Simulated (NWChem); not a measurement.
## Energy and gradient calculation, with input and output: TiH3

- system: TiH3, multiplicity 2, SMILES [H][Ti]([H])[H]
- method: PBE/STO-3G, UKS (NWChem 7.3.0)

The geometry comes from this level: GFN2-xTB.

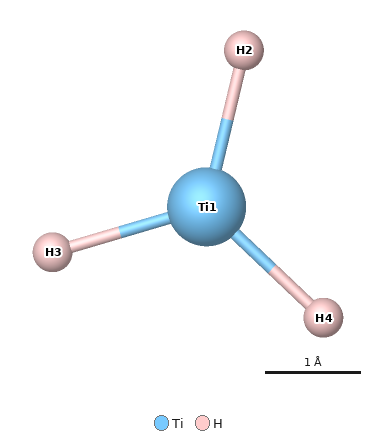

Figure 1. The input geometry (ball-and-stick view, seen on its broad side; atoms are numbered from 1 in the order of the input). Sticks mark near contacts.

Input file:
```
START h3ti
TITLE "H3Ti"
memory 2200 mb

GEOMETRY units atomic noautosym nocenter noautoz
 Ti  -0.00024566   0.00013228   0.00026456
 H    3.20232989  -0.05287454   0.02449085
 H   -1.55549026   2.80032845  -0.03318359
 H   -1.64661286  -2.74758620   0.00842818
END

BASIS spherical bse
 * library STO-3G
END

DFT
 xc xpbe96 cpbe96
 mult 2
 grid xfine
 convergence energy 1e-08
 iterations 100
 mulliken
 print low
END

TASK dft gradient
```

Command:
```bash
nwchem h3ti.nw > h3ti.out
```

What the program printed:
```
Northwest Computational Chemistry Package (NWChem) 7.3.0
             --------------------------------------------------------

           Job information
           ---------------

    nwchem branch   = 7.3.0
    use scalapack   = T
    input           = h3ti.nw
    prefix          = h3ti.
    data base       = ./h3ti.db
    status          = startup
    nproc           =        1

           Memory information
           ------------------

    heap     =     72089598 doubles =      550.0 Mbytes
    stack    =     72089595 doubles =      550.0 Mbytes
    global   =    144179200 doubles =     1100.0 Mbytes (distinct from heap & stack)
    total    =    288358393 doubles =     2200.0 Mbytes
    verify   = yes
    hardfail = no

           Directory information
           ---------------------

  0 permanent = .
  0 scratch   = .

                                NWChem Input Module
                                -------------------

                                       H3Ti
                                       ----

                             Geometry "geometry" -> ""
                             -------------------------

 Output coordinates in a.u. (scale by  1.000000000 to convert to a.u.)

  No.       Tag          Charge          X              Y              Z
 ---- ---------------- ---------- -------------- -------------- --------------
    1 Ti                  22.0000    -0.00024566     0.00013228     0.00026456
    2 H                    1.0000     3.20232989    -0.05287454     0.02449085
    3 H                    1.0000    -1.55549026     2.80032845    -0.03318359
    4 H                    1.0000    -1.64661286    -2.74758620     0.00842818

      Atomic Mass
      -----------

      Ti                45.948000
      H                  1.007825

 Effective nuclear repulsion energy (a.u.)      21.1451318980

            Nuclear Dipole moment (a.u.)
            ----------------------------
        X                 Y               Z
 ---------------- ---------------- ----------------
    -0.0051777500     0.0027778700     0.0055557600

            XYZ format geometry
            -------------------
     4
 geometry
 Ti                   -0.00013000     0.00007000     0.00014000
 H                     1.69460012    -0.02798000     0.01296000
 H                    -0.82313006     1.48187011    -0.01756000
 H                    -0.87135006    -1.45396011     0.00446000

 ==============================================================================
                                internuclear distances
 ------------------------------------------------------------------------------
       center one      |      center two      | atomic units |       a.u.
 ------------------------------------------------------------------------------
    2 H                |   1 Ti               |     3.20311  |     3.20311
    3 H                |   1 Ti               |     3.20328  |     3.20328
    4 H                |   1 Ti               |     3.20321  |     3.20321
 ------------------------------------------------------------------------------
                         number of included internuclear distances:          3
 ==============================================================================

 ==============================================================================
                                 internuclear angles
 ------------------------------------------------------------------------------
        center 1       |       center 2       |       center 3       |  degrees
 ------------------------------------------------------------------------------
    2 H                |   1 Ti               |   3 H                |   120.00
    2 H                |   1 Ti               |   4 H                |   119.98
    3 H                |   1 Ti               |   4 H                |   120.02
 ------------------------------------------------------------------------------
                            number of included internuclear angles:          3
 ==============================================================================

 Summary of "ao basis" -> "" (spherical)
 ------------------------------------------------------------------------------
       Tag                 Description            Shells   Functions and Types
 ---------------- ------------------------------  ------  ---------------------
 *                           STO-3G                   on all atoms

  pbe96 is a nonlocal functional; adding pw91lda local functional.

                                 NWChem DFT Module
                                 -----------------

                                       H3Ti

                      Basis "ao basis" -> "ao basis" (spherical)
                      -----
  [basis functions not shown]

 Summary of "ao basis" -> "ao basis" (spherical)
 ------------------------------------------------------------------------------
       Tag                 Description            Shells   Functions and Types
 ---------------- ------------------------------  ------  ---------------------
 Ti                          STO-3G                  8       18   4s3p1d
 H                           STO-3G                  1        1   1s

  Caching 1-el integrals
   Time after variat. SCF:      0.1

     ---------------------------------------------
      Total Density - Mulliken Population Analysis
     ---------------------------------------------

    Atom       Charge   Shell Charges
 -----------   ------   -------------------------------------------------------
    1 Ti  22    20.96   2.00  2.00  5.99  2.01  5.86  1.27  0.82  1.02
    2 H    1     1.35   1.35
    3 H    1     1.35   1.35
    4 H    1     1.35   1.35

     --------------------------------------------
      Spin Density - Mulliken Population Analysis
     --------------------------------------------

    Atom       Charge   Shell Charges
 -----------   ------   -------------------------------------------------------
    1 Ti  22     0.85   0.00  0.00  0.00 -0.00  0.00  0.27  0.00  0.58
    2 H    1     0.05   0.05
    3 H    1     0.05   0.05
    4 H    1     0.05   0.05
   Time prior to 1st pass:      0.1

           Memory utilization after 1st SCF pass:
           Heap Space remaining (MW):       35.57            35572166
          Stack Space remaining (MW):       72.09            72089252

   convergence    iter        energy       DeltaE   RMS-Dens  Diis-err    time
 ---------------- ----- ----------------- --------- --------- ---------  ------
 d= 0,ls=0.0,diis     1   -841.9654856828 -8.63D+02  5.40D-02  1.23D-01     0.6
                                                     3.66D-02  9.04D-02
 d= 0,ls=0.0,diis     2   -841.9331472013  3.23D-02  2.34D-02  1.48D-01     0.9
                                                     2.28D-02  1.50D-01
 d= 0,ls=0.0,diis     3   -842.0678118538 -1.35D-01  1.56D-03  3.66D-04     1.3
                                                     4.96D-04  1.71D-04
 d= 0,ls=0.0,diis     4   -842.0680840858 -2.72D-04  1.69D-04  1.71D-06     1.7
                                                     1.41D-04  9.97D-07
 d= 0,ls=0.0,diis     5   -842.0680871758 -3.09D-06  3.42D-05  3.07D-08     2.1
                                                     4.46D-05  9.03D-08
 d= 0,ls=0.0,diis     6   -842.0680873133 -1.38D-07  9.13D-07  9.72D-11     2.4
                                                     6.84D-07  7.99D-11
 d= 0,ls=0.0,diis     7   -842.0680873133 -6.22D-11  2.48D-07  1.00D-11     2.8
                                                     2.26D-07  1.00D-11

         Total DFT energy =     -842.068087313333
      One electron energy =    -1190.829440232978
           Coulomb energy =      370.143368092695
    Exchange-Corr. energy =      -42.527147071074
 Nuclear repulsion energy =       21.145131898023

 Numeric. integr. density =       24.999999970775

     Total iterative time =      2.7s

     ---------------------------------------------
      Total Density - Mulliken Population Analysis
     ---------------------------------------------

    Atom       Charge   Shell Charges
 -----------   ------   -------------------------------------------------------
    1 Ti  22    21.63   2.00  2.00  5.99  2.01  5.90  1.13  0.92  1.68
    2 H    1     1.12   1.12
    3 H    1     1.12   1.12
    4 H    1     1.12   1.12

     --------------------------------------------
      Spin Density - Mulliken Population Analysis
     --------------------------------------------

    Atom       Charge   Shell Charges
 -----------   ------   -------------------------------------------------------
    1 Ti  22     1.01   0.00  0.00 -0.00 -0.00 -0.01  0.21  0.01  0.80
    2 H    1    -0.00  -0.00
    3 H    1    -0.00  -0.00
    4 H    1    -0.00  -0.00

     -------------------------------------------
      Total Density - Lowdin Population Analysis
     -------------------------------------------

    Atom       Charge   Shell Charges
 -----------   ------   -------------------------------------------------------
    1 Ti  22    21.67   2.00  2.00  5.98  1.99  5.67  1.11  1.22  1.70
    2 H    1     1.11   1.11
    3 H    1     1.11   1.11
    4 H    1     1.11   1.11

     ------------------------------------------
      Spin Density - Lowdin Population Analysis
     ------------------------------------------

    Atom       Charge   Shell Charges
 -----------   ------   -------------------------------------------------------
    1 Ti  22     1.01   0.00  0.00 -0.00  0.01 -0.01  0.19  0.00  0.81
    2 H    1    -0.00  -0.00
    3 H    1    -0.00  -0.00
    4 H    1    -0.00  -0.00

     --------------------------
     Expectation value of S2:
     --------------------------
      <S2> =      0.7504 (Exact =     0.7500)

                         DFT ENERGY GRADIENTS

    atom               coordinates                        gradient
                 x          y          z           x          y          z
   1 Ti     -0.000246   0.000132   0.000265    0.000003   0.000000   0.000003
   2 H       3.202330  -0.052875   0.024491   -0.001855   0.000024  -0.000015
   3 H      -1.555490   2.800328  -0.033184    0.000895  -0.001597   0.000018
   4 H      -1.646613  -2.747586   0.008428    0.000957   0.001572  -0.000006

 Task  times  cpu:        3.3s     wall:        3.3s
 Total times  cpu:        3.3s     wall:        3.3s
```

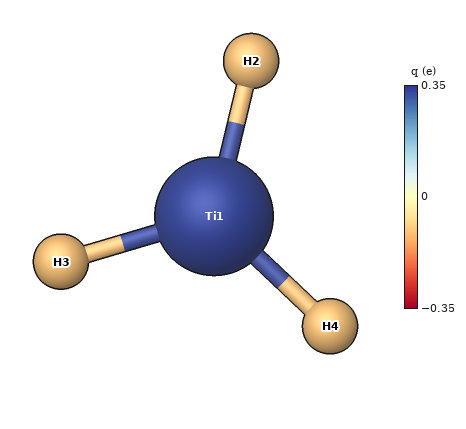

Figure 2. Löwdin charges, as the colour of each atom (ball-and-stick view, seen on its broad side; atoms are numbered from 1 in the order of the input). By element: Ti +0.33 and H −0.11 e.

Summary:

```csv
quantity,value
outcome,converged
total energy,−842.068087 hartree
largest force,0.095 eV/Å
⟨S²⟩,0.750
hardware,"1 thread of AMD EPYC (Zen 4), 16 GiB of memory available, shared host"
wall time,4.2 s
peak memory,0.12 GiB
```
